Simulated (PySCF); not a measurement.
# C5H6FO+: runs on many settings

Aim: see how C5H6FO+ (`COc1[cH+]c1CF`) answers to the choice of functional, basis, grid and SCF options, and what happens with inputs that are wrong on purpose.

Programs: PySCF 2.14.0, with density-fitted response routines of our own. Each step states its level of theory. These are calculated values for one molecule in the gas phase, unless marked as measured. Atoms are numbered from 0 throughout.

## Step 1: Starting geometry

13 atoms, charge 1, multiplicity 1; geometry from: GFN2-xTB.

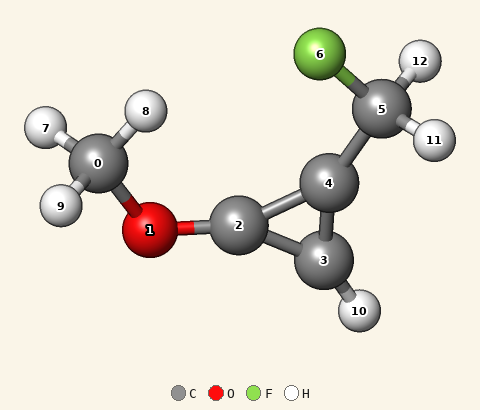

As it starts; carbon grey, oxygen red, fluorine green, hydrogen white, atoms numbered.

## Step 2: Nuclear shieldings: PBE0/pcSseg-1

What the job is given:

```
{"job": {"kind": "nmr", "xc": "PBE0", "basis": "pcSseg-1"}, "charge": 1, "multiplicity": 1}
C      2.056792    -0.465156    -0.639586
O      1.540766     0.816185    -0.225607
C      0.353127     0.957575     0.114677
C     -0.687774     1.772003     0.564755
C     -0.953586     0.450191     0.344496
C     -1.836467    -0.705132     0.324197
F     -1.152179    -1.804482    -0.097188
H      2.453264    -0.340794    -1.647794
H      1.293971    -1.243387    -0.620642
H      2.875889    -0.715284     0.035471
H     -1.030711     2.737879     0.864316
H     -2.236325    -0.914747     1.328558
H     -2.681156    -0.544366    -0.363382
```

With the program's defaults for keys left out, this is: GIAO PBE0/pcSseg-1 NMR shielding, non-relativistic, gas phase.

Launch:

```console
$ OMP_NUM_THREADS=1 python probes_run.py task.json out
```

The driver reads the jobs from task.json and runs them one after another.

Log:

```text
coarse grid: 11328 points
cycle   1  E = -368.2619831708  dE =  1.563e+00  |g| = 6.071e-01  |ddm| = 3.234e+00
cycle   2  E = -368.1753159158  dE =  8.667e-02  |g| = 9.556e-01  |ddm| = 1.318e+00
cycle   3  E = -368.3283126286  dE = -1.530e-01  |g| = 1.138e-01  |ddm| = 7.848e-01
cycle   4  E = -368.3301884298  dE = -1.876e-03  |g| = 6.041e-02  |ddm| = 1.345e-01
cycle   5  E = -368.3308851897  dE = -6.968e-04  |g| = 8.271e-03  |ddm| = 5.289e-02
cycle   6  E = -368.3308965592  dE = -1.137e-05  |g| = 2.486e-03  |ddm| = 7.947e-03
cycle   7  E = -368.3308977719  dE = -1.213e-06  |g| = 8.541e-04  |ddm| = 2.252e-03
final grid: 111088 points
cycle   8  E = -368.3897162779  dE = -2.305e-05  |g| = 1.105e-02  |ddm| = 3.431e-02
cycle   9  E = -368.3896820462  dE =  3.423e-05  |g| = 1.776e-02  |ddm| = 1.864e-02
cycle  10  E = -368.3897390785  dE = -5.703e-05  |g| = 1.908e-03  |ddm| = 1.275e-02
cycle  11  E = -368.3897398972  dE = -8.187e-07  |g| = 2.240e-04  |ddm| = 1.723e-03
cycle  12  E = -368.3897399050  dE = -7.768e-09  |g| = 1.089e-04  |ddm| = 2.629e-04
cycle  13  E = -368.3897399071  dE = -2.096e-09  |g| = 2.442e-05  |ddm| = 8.643e-05
cycle  14  E = -368.3897399072  dE = -1.050e-10  |g| = 8.064e-06  |ddm| = 2.371e-05
converged SCF energy = -368.3897399072

GIAO shielding tensors (ppm)
atom      isotropic    diamagn.    paramagn.     s11        s22        s33       span
  0 C      111.555     247.664    -136.109     70.089     80.081    184.495    114.405
  1 O      156.801     391.540    -234.739    -37.396    135.220    372.578    409.974
  2 C       12.954     249.789    -236.835    -67.041    -28.785    134.689    201.731
  3 C       38.715     256.936    -218.221    -77.947     11.497    182.595    260.542
  4 C       13.840     262.599    -248.758   -128.887      0.997    169.411    298.298
  5 C      106.381     238.646    -132.264     85.587     85.666    147.890     62.303
  6 F      425.169     473.076     -47.907    379.707    414.352    481.448    101.741
  7 H       26.239      27.182      -0.943     23.126     24.294     31.296      8.171
  8 H       26.609      31.022      -4.413     22.917     26.894     30.015      7.098
  9 H       26.245      27.220      -0.975     23.145     24.287     31.302      8.158
 10 H       23.059      32.145      -9.086     22.264     23.022     23.890      1.626
 11 H       25.116      24.576       0.539     20.948     24.686     29.712      8.764
 12 H       25.116      24.563       0.554     20.942     24.690     29.718      8.775
```

Run time: 23 s. Hardware: 1 thread of Arm Neoverse N1, shared host; peak memory 0.71 GiB.

Shifts follow as δ = σ(reference) − σ, with reference shieldings (ppm) from runs at the same level and on the same kind of geometry: 1H TMS 31.72, 13C TMS 186.9, 19F CFCl3 170.9, 17O H2O 336.1. The references are single molecules in the gas phase, so shifts against H2O, NH3, PH3, H3PO4 or CFCl3 are not on the usual liquid scales and can be off by tens of ppm. Atoms listed in one row are averaged.

| atoms | σ (ppm) | δ (ppm) |
| --- | --- | --- |
| C2 | 13.0 | 174.0 |
| C4 | 13.8 | 173.1 |
| C3 | 38.7 | 148.2 |
| C5 | 106.4 | 80.5 |
| C0 | 111.6 | 75.4 |
| H10 | 23.06 | 8.66 |
| H11, H12 | 25.12 | 6.60 |
| H7, H8, H9 | 26.36 | 5.35 |
| O1 | 156.8 | 179.3 |
| F6 | 425.2 | -254.2 |

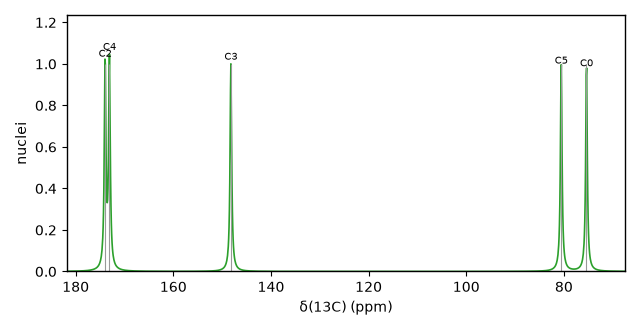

13C lines at the computed shifts, without couplings. Lines are broadened to a width of 0.39 ppm (Lorentzian).

The run also stored atomic charges by several schemes (e):

| atoms | Mulliken | IAO | Hirshfeld | ESP fit |
| --- | --- | --- | --- | --- |
| C0 | -0.06 | -0.22 | 0.01 | -0.07 |
| O1 | -0.34 | -0.18 | 0.00 | -0.23 |
| C2 | 0.37 | 0.36 | 0.20 | 0.49 |
| C3 | 0.06 | -0.02 | 0.09 | -0.24 |
| C4 | -0.05 | 0.09 | 0.11 | 0.21 |
| C5 | 0.25 | 0.02 | 0.07 | -0.12 |
| F6 | -0.29 | -0.29 | -0.07 | -0.15 |

Hirshfeld charges:

C0 0.01; O1 0.00; C2 0.20; C3 0.09; C4 0.11; C5 0.07; F6 -0.07; H7 0.09; H8 0.07; H9 0.09; H10 0.14; H11 0.10; H12 0.10

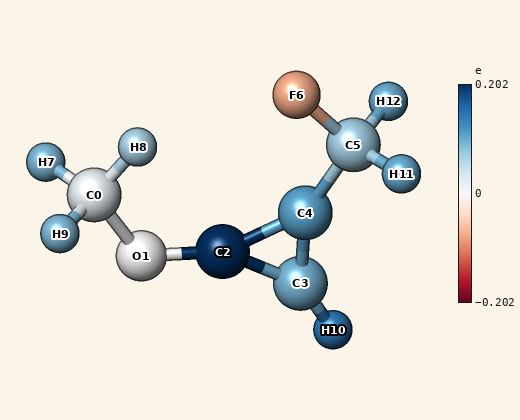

Hirshfeld charges, as colours on the atoms.

Mayer bond orders: C0–O1 0.77, O1–C2 1.38, C2–C3 1.19, C3–C4 1.21, C4–C5 1.02, C5–F6 0.90, C4–C2 1.11.

Ring of atoms C2, C3, C4: NICS(0) -25.9, NICS(1) -11.7, NICS(1)zz -18.4 ppm (means of both faces).

In rings of three or four atoms NICS is ruled by the nearby σ bonds, so it says little on aromaticity.

## Step 3: TDDFT and polarisability: PBE0/def2-SVPD

The job, as its differences from that of step 2:

```diff
@@ -1,2 +1,2 @@
-{"job": {"kind": "nmr", "xc": "PBE0", "basis": "pcSseg-1"}, "charge": 1, "multiplicity": 1}
+{"job": {"kind": "uv", "xc": "PBE0", "basis": "def2-SVPD", "nstates": 6, "ntriplets": 2}, "charge": 1, "multiplicity": 1}
 C      2.056792    -0.465156    -0.639586
```

Method: TDDFT PBE0/def2-SVPD, vertical, gas phase, core orbitals frozen in the response.

Log:

```text
coarse grid: 11328 points
cycle   1  E = -368.0554886553  dE =  1.502e+00  |g| = 5.691e-01  |ddm| = 5.320e+00
cycle   2  E = -367.9761076022  dE =  7.938e-02  |g| = 8.947e-01  |ddm| = 1.562e+00
cycle   3  E = -368.1189969779  dE = -1.429e-01  |g| = 1.052e-01  |ddm| = 8.963e-01
cycle   4  E = -368.1206866565  dE = -1.690e-03  |g| = 5.391e-02  |ddm| = 1.879e-01
cycle   5  E = -368.1212856812  dE = -5.990e-04  |g| = 1.015e-02  |ddm| = 7.567e-02
cycle   6  E = -368.1213054333  dE = -1.975e-05  |g| = 2.491e-03  |ddm| = 1.749e-02
cycle   7  E = -368.1213066625  dE = -1.229e-06  |g| = 8.264e-04  |ddm| = 4.066e-03
final grid: 111088 points
cycle   8  E = -368.1798155940  dE = -2.098e-05  |g| = 1.025e-02  |ddm| = 8.704e-02
cycle   9  E = -368.1797858837  dE =  2.971e-05  |g| = 1.628e-02  |ddm| = 2.833e-02
cycle  10  E = -368.1798363026  dE = -5.042e-05  |g| = 1.781e-03  |ddm| = 1.695e-02
cycle  11  E = -368.1798370426  dE = -7.400e-07  |g| = 2.147e-04  |ddm| = 2.570e-03
cycle  12  E = -368.1798370505  dE = -7.909e-09  |g| = 9.853e-05  |ddm| = 3.924e-04
cycle  13  E = -368.1798370522  dE = -1.696e-09  |g| = 2.381e-05  |ddm| = 1.084e-04
cycle  14  E = -368.1798370523  dE = -1.044e-10  |g| = 7.576e-06  |ddm| = 3.856e-05
converged SCF energy = -368.1798370523

Static polarisability (au): isotropic 55.712, principal 38.804 58.542 69.788

Singlet excitations
state   eV       nm        f      main configurations
  1   6.4505    192.2   0.00022   H-1->L 0.97
  2   6.7974    182.4   0.11334   H->L 0.96
  3   7.1692    172.9   0.00010   H-1->L+1 0.93
  4   7.4163    167.2   0.00092   H-3->L 0.88
  5   7.4209    167.1   0.02322   H-2->L 0.97
  6   7.8206    158.5   0.23445   H->L+1 0.94

Triplet excitations (Tamm-Dancoff, eV): 5.2589 5.9859
```

It took 37 s on 1 thread of Arm Neoverse N1, shared host; peak memory 0.78 GiB.

The orbitals next to the gap, with their largest atomic shares:

| orbital | eV | atoms |
| --- | --- | --- |
| HOMO−3 | -15.55 | F6 48 %, C0 12 %, O1 8 % |
| HOMO−2 | -15.31 | F6 41 %, C5 12 %, C0 11 % |
| HOMO−1 | -14.95 | O1 29 %, C2 17 %, C4 14 % |
| HOMO | -14.42 | O1 22 %, C3 13 %, F6 12 % |
| LUMO | -6.74 | C3 39 %, C4 35 %, C2 7 % |
| LUMO+1 | -5.65 | C2 41 %, O1 22 %, C4 15 % |
| LUMO+2 | -3.95 | C2 22 %, C4 17 %, C3 15 % |

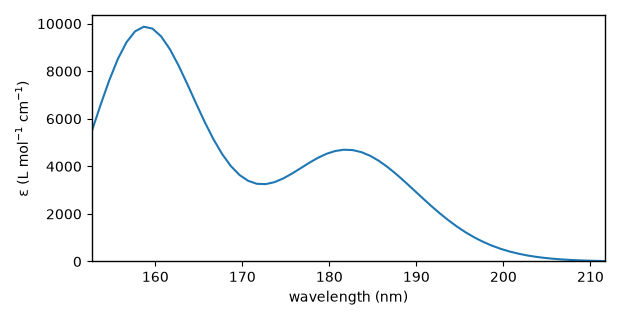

Absorption spectrum: each of the 6 states is a Gaussian band of 0.4 eV half-width at 1/e. Beyond the last state computed it falls off for lack of states.

Ground-state properties from the same run:

| property | computed |
| --- | --- |
| polarisability (Å³) | 8.26 |
| HOMO–LUMO gap (eV) | 7.68 |
| −ε(HOMO) (eV) | 14.42 |

[end of part 1 of 2]
